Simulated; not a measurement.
# How the conductance of Rh/LiH/Pt changes with thickness, part 5 of 6

How fast does the current through Rh/LiH/Pt fall with each added layer? The lower electrode is Rh fcc(001), the upper one Pt fcc(001); the barrier is LiH rock salt(001) (non-polar). In the first transport cell, after relaxation, the nearest pair of electrode and barrier is Rh–Li at 2.94 Å, along the normal, at the lower face and Pt–Li at 2.93 Å, along the normal, at the upper one. All share a net of side 2.772 Å, which strains the lower electrode by +2.4 %, the upper one by -1.2 % and the barrier by -2.2 %, against typed lattice constants near PBE's. The first steps treat the bulk electrodes alone.

PBE DFT, plane waves, PAW files (the session's first sound run).

So far, transmission at the Fermi level (a spin, zone mean): step 5 (T(E) of the junction) 0.0623; step 6 (23 atoms, atomic planes in the barrier 2, gap between the …) 0.180. Also channels of the lower lead: step 5 1.97.

## Step 7: Conductance on a fine mesh, atomic planes in the barrier 3, gap between the electrodes 9.91 Å

Level of this step: PBE DFT, plane waves, PAW files; ballistic transmission by layer matching between semi-infinite leads.

System of this step: Rh/LiH/Pt. The cell holds 25 atoms: 11 Rh, 3 H, 3 Li and 8 Pt. Cell: a = 2.772 Å, b = 2.772 Å, c = 56.705 Å, α = 90.0°, β = 90.0°, γ = 90.0°. Regions: left electrode, 11 atoms (11 Rh); barrier, 6 atoms (3 H and 3 Li); right electrode, 8 atoms (8 Pt). Vacuum lies along c.

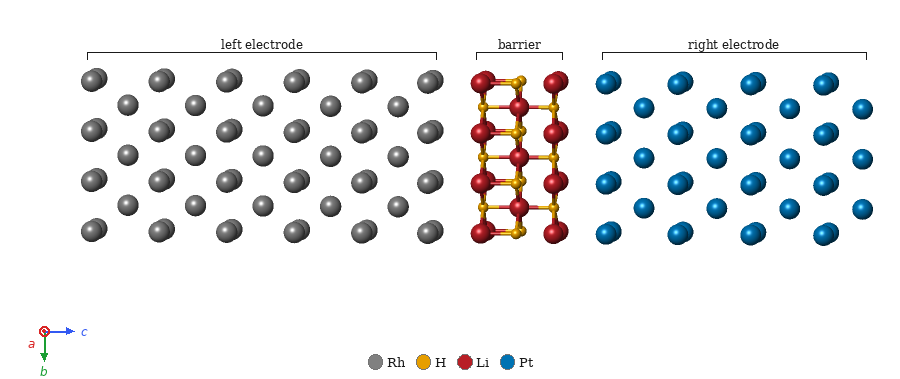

The cell of this step (rhodium grey, hydrogen orange, lithium red, platinum blue). 1×3×1 cells are drawn. Some periodic images of atoms are drawn too.

Barrier layers are added or taken out in the middle, and the relaxed faces stay.

input.yaml

```yaml
crystal:
  lattice:
    - [2.772, 0.0, 0.0]
    - [0.0, 2.772, 0.0]
    - [0.0, 0.0, 56.704642237]
  atoms:
    - { symbol: Rh, position: [0.0, 0.0, 0.1234466831] }
    - { symbol: Rh, position: [0.5, 0.5, 0.1565462313] }
    - { symbol: Rh, position: [0.0, 0.0, 0.1896457795] }
    - { symbol: Rh, position: [0.5, 0.5, 0.2227453278] }
    - { symbol: Rh, position: [0.0, 0.0, 0.255844876] }
    - { symbol: Rh, position: [0.5, 0.5, 0.2889444242] }
    - { symbol: Rh, position: [0.0, 0.0, 0.3220439724] }
    - { symbol: Rh, position: [0.5, 0.5, 0.3551435206] }
    - { symbol: Rh, position: [0.0, 0.0, 0.3882430689] }
    - { symbol: Rh, position: [0.5, 0.5, 0.4213426171] }
    - { symbol: Rh, position: [0.0, 0.0, 0.452905843] }
    - { symbol: H, position: [0.5, 0.5, 0.5047836878] }
    - { symbol: Li, position: [0.0, 0.0, 0.504745026] }
    - { symbol: H, position: [0.0, 0.0, 0.5393997183] }
    - { symbol: Li, position: [0.5, 0.5, 0.5400529032] }
    - { symbol: H, position: [0.5, 0.5, 0.5739029763] }
    - { symbol: Li, position: [0.0, 0.0, 0.5759892322] }
    - { symbol: Pt, position: [0.0, 0.0, 0.6276434257] }
    - { symbol: Pt, position: [0.5, 0.5, 0.6623009638] }
    - { symbol: Pt, position: [0.0, 0.0, 0.6980096893] }
    - { symbol: Pt, position: [0.5, 0.5, 0.7337184148] }
    - { symbol: Pt, position: [0.0, 0.0, 0.7694271404] }
    - { symbol: Pt, position: [0.5, 0.5, 0.8051358659] }
    - { symbol: Pt, position: [0.0, 0.0, 0.8408445914] }
    - { symbol: Pt, position: [0.5, 0.5, 0.8765533169] }
kpoints:
  mp_grid: { grid: [10, 10, 1] }
scf:
  occupations: { method: fermi_dirac, width: 0.1 }
  max_iter: 150
hamiltonian:
  xc: pbe
output:
  transmission:
    kmesh: [26, 26]
    e_range: [-0.26, 0.27]
    de: 0.0375
    leads: [[4, 5], [21, 22]]
```

Launch:

```bash
> dft run input.yaml --threads 4 --pin off --max-ram 12288MiB --backend cpu --events-out ev --progress --plain --runs-dir out
```

Numbers of over 12 decimals in the logs are rounded to 6 here.

What it wrote:

```text
[...]
Crystal: 25 atoms, lattice volume = 435.718 Å³
Basis set: ecut = 420 eV, 8681 PW (Γ)
Bands: 206, of which v1, the nominal top of the filled ones, is band 172 counted from 1 (171 counted from 0)
Symmetry: 8 space group operations
[...]
k-points: 21 of 100
[...]
SCF iter   1: F=—  HF=-171276.545541 eV  |F-HF|=—  |Δ(HF+E_count)|=         —  Δρ=1.82e-2  dr2=7.67e1  ethr=1.77e-3  ⟨swp⟩=6.2  Hψ=15299  notcnv=0  defer=133
[...]
SCF iter  11: F=-171276.183571 eV  HF=-171276.183571 eV  |F-HF|=8.29e-8  |Δ(HF+E_count)|=   8.76e-9  Δρ=1.76e-6  dr2=8.76e-8  ethr=2.92e-11  ⟨swp⟩=12.3  Hψ=13884  notcnv=0
SCF 1 converged in 11 iterations: F = -171276.183571 eV  dr2 = 8.76e-8
[...]
transmission: 536 of 5355 steps passed
transmission: 1071 of 5355 steps passed
[...]
transmission: 5355 of 5355 steps passed
SCF converged after 11 iterations
Free energy (F): -171276.183571 eV
[...]
Internal energy: -171275.126604 eV  (E = F + TS)
E sigma→0 (E₀):  -171275.655087 eV
Entropy (-TS):   -1.056967 eV (-42.279 meV/atom)
Fermi energy:    12.883929 eV
[...]
--- Band table (eV; the first three rows and the last of 21) ---
  k-point 0: bands = [... 168 lower, 12.4824, 12.5047, 12.6069, 12.7177, 12.7177, 12.7447, 12.8579, 12.9226, ... 30 higher]
  k-point 1: bands = [... 168 lower, 12.3322, 12.4678, 12.5301, 12.5659, 12.5935, 12.6326, 12.6779, 12.7329, ... 30 higher]
  k-point 2: bands = [... 168 lower, 12.2578, 12.2792, 12.3162, 12.3512, 12.4216, 12.4490, 12.5002, 12.7001, ... 30 higher]
  k-point 20: bands = [... 168 lower, 13.6078, 13.6108, 13.6118, 13.6507, 13.6507, 13.9518, 14.0455, 14.0592, ... 30 higher]
--- Transmission ---
  basis      : 69 plane waves across, 51 finite elements along
  points     : 105, standing for a mesh of 26 x 26
[...]
filled         : 3.8 meV under the level at which it is neutral
    channels       : 2.284024e0 a spin
[...]
slowest decay  : 0.0228 /Å at (0.4615, 0.2692)
[...]
filled         : 15.7 meV over the level at which it is neutral
    channels       : 2.097633e0 a spin
[...]
slowest decay  : 0.0176 /Å at (0.5000, 0.4231)
  junction   : crystal 0 to crystal 1, 16.14 to 41.92 Å
    transmission   : 1.076038e-1 a spin
[...]
resistance     : 8.6407e-3 Ω µm² beyond half of each lead's own
```

Wall time 4.6 min (4 threads of Arm Neoverse V1, shared host); peak memory 2.7 GiB.

This step gave:

```
free energy                                         : -171276.1836 eV
Fermi energy                                        : 12.88 eV
transmission at the Fermi level (a spin, zone mean) : 0.1076
potential step in the lower lead                    : 1.8 meV
junction conductance                                : 1.10e14 S/m²
error estimates by source, in the log's order       : 1, 0, 7.1, 8, 4.7 %
resistance-area product beyond the leads            : 0.008641 Ω um²
```

One spin. The transmission, zone mean by energy, zero at the Fermi level:

```
energy (eV)  transmission, zone mean
     -0.260                    0.178
     -0.223                    0.168
     -0.185                    0.151
     -0.147                    0.145
     -0.110                    0.143
     -0.072                    0.133
     -0.035                    0.124
      0.003                    0.108
      0.040                   0.0934
      0.077                   0.0888
      0.115                   0.0907
      0.152                   0.0852
      0.190                   0.0763
      0.228                   0.0702
      0.265                   0.0650
```

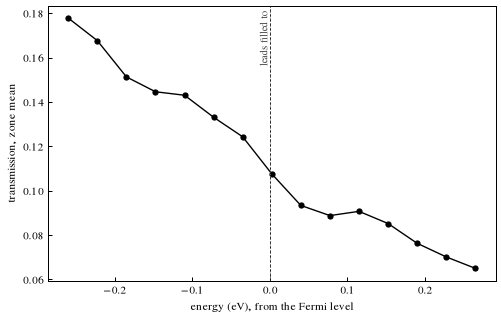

Transmission, zone mean against energy.

One spin. The open channels, zone mean by energy, zero at the Fermi level:

```
energy (eV)  lower lead  upper lead
     -0.260        2.06        2.30
     -0.223        2.06        2.41
     -0.185        2.09        2.35
     -0.147        2.20        2.31
     -0.110        2.21        2.21
     -0.072        2.25        2.21
     -0.035        2.27        2.15
      0.003        2.28        2.10
      0.040        2.28        1.94
      0.077        2.30        1.69
      0.115        2.36        1.55
      0.152        2.31        1.40
      0.190        2.42        1.30
      0.228        2.40        1.18
      0.265        2.53        1.09
```

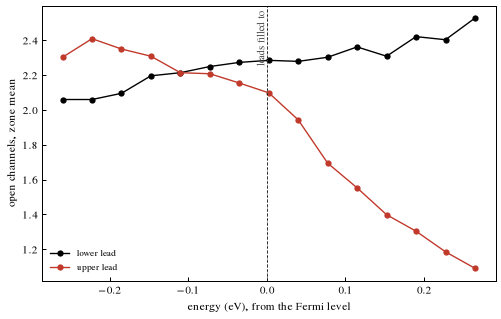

Open channels, zone mean against energy.

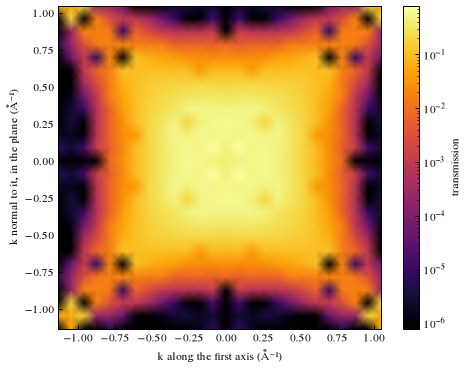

Transmission over k1 and k2. At 0.0025 eV from the Fermi level; zeros and values more than six decades under the largest are shown at that floor.

G = 1.1e14 S/m² (1/G = 0.00910 Ω µm²), 0.61 times the step before of this kind. The largest error estimate is 8 %, from the leads' potential steps. In the worse lead the potential repeats within 13 meV, which the program lets pass, though it still puts 8 % of error on the junction's conductance through them.

## Step 8: Conductance on a fine mesh, 27 atoms

System of this step: Rh/LiH/Pt. The cell holds 27 atoms: 11 Rh, 4 H, 4 Li and 8 Pt. Cell: a = 2.772 Å, b = 2.772 Å, c = 58.706 Å, α = 90.0°, β = 90.0°, γ = 90.0°. Regions: left electrode, 11 atoms (11 Rh); barrier, 8 atoms (4 H and 4 Li); right electrode, 8 atoms (8 Pt). Vacuum lies along c.

Barrier layers are added or taken out in the middle, and the relaxed faces stay.

input.yaml

```yaml
crystal:
  lattice:
    - [2.772, 0.0, 0.0]
    - [0.0, 2.772, 0.0]
    - [0.0, 0.0, 58.7059740358]
  atoms:
    - { symbol: Rh, position: [0.0, 0.0, 0.1192382907] }
    - { symbol: Rh, position: [0.5, 0.5, 0.1512094499] }
    - { symbol: Rh, position: [0.0, 0.0, 0.1831806091] }
    - { symbol: Rh, position: [0.5, 0.5, 0.2151517682] }
    - { symbol: Rh, position: [0.0, 0.0, 0.2471229274] }
    - { symbol: Rh, position: [0.5, 0.5, 0.2790940866] }
    - { symbol: Rh, position: [0.0, 0.0, 0.3110652458] }
    - { symbol: Rh, position: [0.5, 0.5, 0.3430364049] }
    - { symbol: Rh, position: [0.0, 0.0, 0.3750075641] }
    - { symbol: Rh, position: [0.5, 0.5, 0.4069787233] }
    - { symbol: Rh, position: [0.0, 0.0, 0.4374659346] }
    - { symbol: H, position: [0.5, 0.5, 0.4875752237] }
    - { symbol: Li, position: [0.0, 0.0, 0.4875378799] }
    - { symbol: H, position: [0.0, 0.0, 0.5210453236] }
    - { symbol: Li, position: [0.5, 0.5, 0.521607928] }
    - { symbol: H, position: [0.5, 0.5, 0.5551019361] }
    - { symbol: Li, position: [0.0, 0.0, 0.5557328534] }
    - { symbol: H, position: [0.0, 0.0, 0.5884289515] }
    - { symbol: Li, position: [0.5, 0.5, 0.5904440854] }
    - { symbol: Pt, position: [0.5, 0.5, 0.6403373476] }
    - { symbol: Pt, position: [0.0, 0.0, 0.6738133836] }
    - { symbol: Pt, position: [0.5, 0.5, 0.7083047712] }
    - { symbol: Pt, position: [0.0, 0.0, 0.7427961588] }
    - { symbol: Pt, position: [0.5, 0.5, 0.7772875465] }
    - { symbol: Pt, position: [0.0, 0.0, 0.8117789341] }
    - { symbol: Pt, position: [0.5, 0.5, 0.8462703217] }
    - { symbol: Pt, position: [0.0, 0.0, 0.8807617093] }
kpoints:
  mp_grid: { grid: [10, 10, 1] }
scf:
  occupations: { method: fermi_dirac, width: 0.1 }
  max_iter: 150
hamiltonian:
  xc: pbe
output:
  transmission:
    kmesh: [26, 26]
    e_range: [-0.26, 0.27]
    de: 0.0375
    leads: [[4, 5], [23, 24]]
```

What it wrote:

```text
[...]
Crystal: 27 atoms, lattice volume = 451.096 Å³
Basis set: ecut = 420 eV, 8961 PW (Γ)
Bands: 209, of which v1, the nominal top of the filled ones, is band 174 counted from 1 (173 counted from 0)
Symmetry: 8 space group operations
[...]
k-points: 21 of 100
[...]
channels       : 2.284024e0 a spin
[...]
slowest decay  : 0.0228 /Å at (0.4615, 0.2692)
[...]
filled         : 15.6 meV over the level at which it is neutral
    channels       : 2.121302e0 a spin
[...]
slowest decay  : 0.0175 /Å at (0.5000, 0.4231)
  junction   : crystal 0 to crystal 1, 16.14 to 43.92 Å
    transmission   : 6.351690e-2 a spin
[...]
resistance     : 1.5235e-2 Ω µm² beyond half of each lead's own
[key lines of the parts left out:]
SCF converged after 14 iterations
Free energy (F): -171497.566384 eV
Fermi energy:    12.486168 eV
```

Elapsed: 4 min, on 4 threads; peak memory 2.8 GiB; 14 min of CPU time.

One spin. Transmission, zone mean against energy, zero at the Fermi level:

```
energy (eV)  transmission, zone mean
     -0.260                    0.124
     -0.223                    0.112
     -0.185                   0.0951
     -0.147                   0.0902
     -0.110                   0.0894
     -0.072                   0.0813
     -0.035                   0.0707
      0.003                   0.0635
      0.040                   0.0532
      0.077                   0.0505
      0.115                   0.0500
      0.152                   0.0463
      0.190                   0.0423
      0.228                   0.0380
      0.265                   0.0347
```

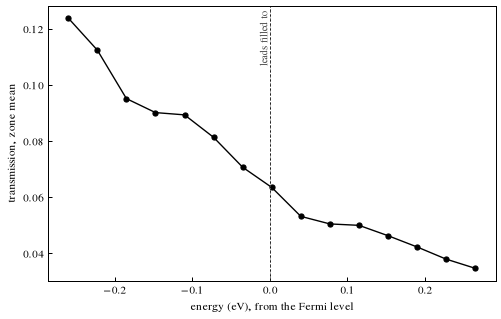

Transmission, zone mean against energy.

G = 6.4e13 S/m² (1/G = 0.0157 Ω µm²), 0.58 times the step before of this kind. The largest error estimate is 8.1 %, from the leads' potential steps. In the worse lead the potential repeats within 14 meV, which the program lets pass, though it still puts 8.1 % of error on the junction's conductance through them.

## Step 9: Conductance on a fine mesh, atomic planes in the barrier 5, gap between the electrodes 13.91 Å

System of this step: Rh/LiH/Pt. The cell holds 29 atoms: 11 Rh, 5 H, 5 Li and 8 Pt. Its edges and angles: a = 2.772 Å, b = 2.772 Å, c = 60.707 Å, α = 90.0°, β = 90.0°, γ = 90.0°. Regions: left electrode, 11 atoms (11 Rh); barrier, 10 atoms (5 H and 5 Li); right electrode, 8 atoms (8 Pt). Vacuum lies along c.

Barrier layers are added or taken out in the middle, and the relaxed faces stay.

input.yaml

```yaml
crystal:
  lattice:
    - [2.772, 0.0, 0.0]
    - [0.0, 2.772, 0.0]
    - [0.0, 0.0, 60.7073058347]
  atoms:
    - { symbol: Rh, position: [0.0, 0.0, 0.1153073737] }
    - { symbol: Rh, position: [0.5, 0.5, 0.1462245428] }
    - { symbol: Rh, position: [0.0, 0.0, 0.1771417119] }
    - { symbol: Rh, position: [0.5, 0.5, 0.208058881] }
    - { symbol: Rh, position: [0.0, 0.0, 0.2389760501] }
    - { symbol: Rh, position: [0.5, 0.5, 0.2698932192] }
    - { symbol: Rh, position: [0.0, 0.0, 0.3008103883] }
    - { symbol: Rh, position: [0.5, 0.5, 0.3317275574] }
    - { symbol: Rh, position: [0.0, 0.0, 0.3626447265] }
    - { symbol: Rh, position: [0.5, 0.5, 0.3935618956] }
    - { symbol: Rh, position: [0.0, 0.0, 0.423044038] }
    - { symbol: H, position: [0.5, 0.5, 0.4715013791] }
    - { symbol: Li, position: [0.0, 0.0, 0.4714652664] }
    - { symbol: H, position: [0.0, 0.0, 0.5038680735] }
    - { symbol: Li, position: [0.5, 0.5, 0.5044121306] }
    - { symbol: H, position: [0.5, 0.5, 0.5368349754] }
    - { symbol: Li, position: [0.0, 0.0, 0.5373790325] }
    - { symbol: H, position: [0.0, 0.0, 0.569768847] }
    - { symbol: Li, position: [0.5, 0.5, 0.5703789649] }
    - { symbol: H, position: [0.5, 0.5, 0.6019971739] }
    - { symbol: Li, position: [0.0, 0.0, 0.603945875] }
    - { symbol: Pt, position: [0.0, 0.0, 0.652194311] }
    - { symbol: Pt, position: [0.5, 0.5, 0.6845667458] }
    - { symbol: Pt, position: [0.0, 0.0, 0.7179210592] }
    - { symbol: Pt, position: [0.5, 0.5, 0.7512753727] }
    - { symbol: Pt, position: [0.0, 0.0, 0.7846296861] }
    - { symbol: Pt, position: [0.5, 0.5, 0.8179839995] }
    - { symbol: Pt, position: [0.0, 0.0, 0.8513383129] }
    - { symbol: Pt, position: [0.5, 0.5, 0.8846926263] }
kpoints:
  mp_grid: { grid: [10, 10, 1] }
scf:
  occupations: { method: fermi_dirac, width: 0.1 }
  max_iter: 150
hamiltonian:
  xc: pbe
output:
  transmission:
    kmesh: [26, 26]
    e_range: [-0.26, 0.27]
    de: 0.0375
    leads: [[4, 5], [25, 26]]
```

What it wrote:

```text
[...]
Crystal: 29 atoms, lattice volume = 466.474 Å³
Basis set: ecut = 420 eV, 9295 PW (Γ)
Bands: 211, of which v1, the nominal top of the filled ones, is band 176 counted from 1 (175 counted from 0)
Symmetry: 8 space group operations
[...]
k-points: 21 of 100
[...]
channels       : 2.284024e0 a spin
[...]
slowest decay  : 0.0228 /Å at (0.4615, 0.2692)
[...]
filled         : 15.6 meV over the level at which it is neutral
    channels       : 2.121302e0 a spin
[...]
slowest decay  : 0.0175 /Å at (0.5000, 0.4231)
  junction   : crystal 0 to crystal 1, 16.14 to 45.92 Å
    transmission   : 3.738909e-2 a spin
[...]
resistance     : 2.6836e-2 Ω µm² beyond half of each lead's own
[key lines of the parts left out:]
SCF converged after 16 iterations
Free energy (F): -171718.950384 eV
Fermi energy:    12.116764 eV
```

The job ended after 5.9 min (4 threads; peak memory 2.9 GiB; 18 min of CPU time).

One spin. Transmission, zone mean against energy, zero at the Fermi level:

```
energy (eV)  transmission, zone mean
     -0.260                   0.0798
     -0.223                   0.0711
     -0.185                   0.0583
     -0.147                   0.0547
     -0.110                   0.0534
     -0.072                   0.0472
     -0.035                   0.0402
      0.003                   0.0374
      0.040                   0.0299
      0.077                   0.0282
      0.115                   0.0273
      0.152                   0.0257
      0.190                   0.0232
      0.228                   0.0202
      0.265                   0.0183
```

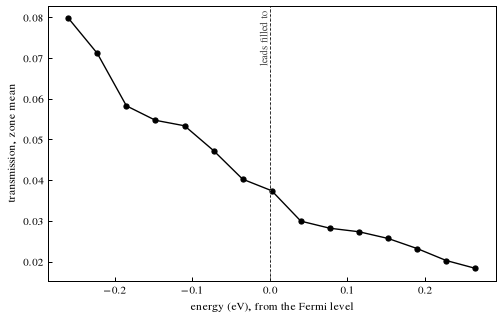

Transmission, zone mean against energy.

G = 3.7e13 S/m² (1/G = 0.0273 Ω µm²), 0.57 times the step before of this kind. The largest error estimate is 9.1 %, from the mesh across the current. In the worse lead the potential repeats within 14 meV, which the program lets pass, though it still puts 8.5 % of error on the junction's conductance through them.

## Step 10: Conductance on a fine mesh, atomic planes in the barrier 6, gap between the electrodes 15.91 Å

System of this step: Rh/LiH/Pt. The cell holds 31 atoms: 11 Rh, 6 H, 6 Li and 8 Pt. Its edges and angles: a = 2.772 Å, b = 2.772 Å, c = 62.709 Å, α = 90.0°, β = 90.0°, γ = 90.0°. Regions: left electrode, 11 atoms (11 Rh); barrier, 12 atoms (6 H and 6 Li); right electrode, 8 atoms (8 Pt). Vacuum lies along c.

Barrier layers are added or taken out in the middle, and the relaxed faces stay.

input.yaml

```yaml
crystal:
  lattice:
    - [2.772, 0.0, 0.0]
    - [0.0, 2.772, 0.0]
    - [0.0, 0.0, 62.7086376336]
  atoms:
    - { symbol: Rh, position: [0.0, 0.0, 0.1116273653] }
    - { symbol: Rh, position: [0.5, 0.5, 0.14155782] }
    - { symbol: Rh, position: [0.0, 0.0, 0.1714882748] }
    - { symbol: Rh, position: [0.5, 0.5, 0.2014187295] }
    - { symbol: Rh, position: [0.0, 0.0, 0.2313491842] }
    - { symbol: Rh, position: [0.5, 0.5, 0.261279639] }
    - { symbol: Rh, position: [0.0, 0.0, 0.2912100937] }
    - { symbol: Rh, position: [0.5, 0.5, 0.3211405484] }
    - { symbol: Rh, position: [0.0, 0.0, 0.3510710032] }
    - { symbol: Rh, position: [0.5, 0.5, 0.3810014579] }
    - { symbol: Rh, position: [0.0, 0.0, 0.4095426845] }
    - { symbol: H, position: [0.5, 0.5, 0.4564535207] }
    - { symbol: Li, position: [0.0, 0.0, 0.4564185605] }
    - { symbol: H, position: [0.0, 0.0, 0.4877872394] }
    - { symbol: Li, position: [0.5, 0.5, 0.488313933] }
    - { symbol: H, position: [0.5, 0.5, 0.5197020102] }
    - { symbol: Li, position: [0.0, 0.0, 0.5202287038] }
    - { symbol: H, position: [0.0, 0.0, 0.551616781] }
    - { symbol: Li, position: [0.5, 0.5, 0.5521434747] }
    - { symbol: H, position: [0.5, 0.5, 0.5834995756] }
    - { symbol: Li, position: [0.0, 0.0, 0.5840902217] }
    - { symbol: H, position: [0.0, 0.0, 0.6146993429] }
    - { symbol: Li, position: [0.5, 0.5, 0.6165858517] }
    - { symbol: Pt, position: [0.5, 0.5, 0.6632944499] }
    - { symbol: Pt, position: [0.0, 0.0, 0.6946337259] }
    - { symbol: Pt, position: [0.5, 0.5, 0.726923544] }
    - { symbol: Pt, position: [0.0, 0.0, 0.7592133621] }
    - { symbol: Pt, position: [0.5, 0.5, 0.7915031803] }
    - { symbol: Pt, position: [0.0, 0.0, 0.8237929984] }
    - { symbol: Pt, position: [0.5, 0.5, 0.8560828166] }
    - { symbol: Pt, position: [0.0, 0.0, 0.8883726347] }
kpoints:
  mp_grid: { grid: [10, 10, 1] }
scf:
  occupations: { method: fermi_dirac, width: 0.1 }
  max_iter: 150
hamiltonian:
  xc: pbe
output:
  transmission:
    kmesh: [26, 26]
    e_range: [-0.26, 0.27]
    de: 0.0375
    leads: [[4, 5], [27, 28]]
```

What it wrote:

```text
[...]
Crystal: 31 atoms, lattice volume = 481.852 Å³
Basis set: ecut = 420 eV, 9573 PW (Γ)
Bands: 213, of which v1, the nominal top of the filled ones, is band 178 counted from 1 (177 counted from 0)
Symmetry: 8 space group operations
[...]
k-points: 21 of 100
[...]
channels       : 2.284024e0 a spin
[...]
slowest decay  : 0.0228 /Å at (0.4615, 0.2692)
[...]
filled         : 15.3 meV over the level at which it is neutral
    channels       : 2.121302e0 a spin
[...]
slowest decay  : 0.0174 /Å at (0.5000, 0.4231)
  junction   : crystal 0 to crystal 1, 16.14 to 47.92 Å
    transmission   : 2.180779e-2 a spin
[...]
resistance     : 4.7363e-2 Ω µm² beyond half of each lead's own
[key lines of the parts left out:]
SCF converged after 16 iterations
Free energy (F): -171940.335399 eV
Fermi energy:    11.772261 eV
```

Wall time 4.8 min (4 threads); peak memory 3 GiB.

G = 2.1e13 S/m² (1/G = 0.0478 Ω µm²), 0.57 times the step before of this kind. The largest error estimate is 11 %, from the mesh across the current. In the worse lead the potential repeats within 14 meV, which the program lets pass, though it still puts 9.4 % of error on the junction's conductance through them.

(Continued in part 6 of 6.)

[Logs are printed without paths, hosts, clocks, repeated set-up lines and the standing remarks that a program may print on its own settings, such as how far it seeks lower states.]

[Hosts, paths, dates, database ids (printed as entryN), source tags and the programs' standing remarks are cut or masked in the printed files.]
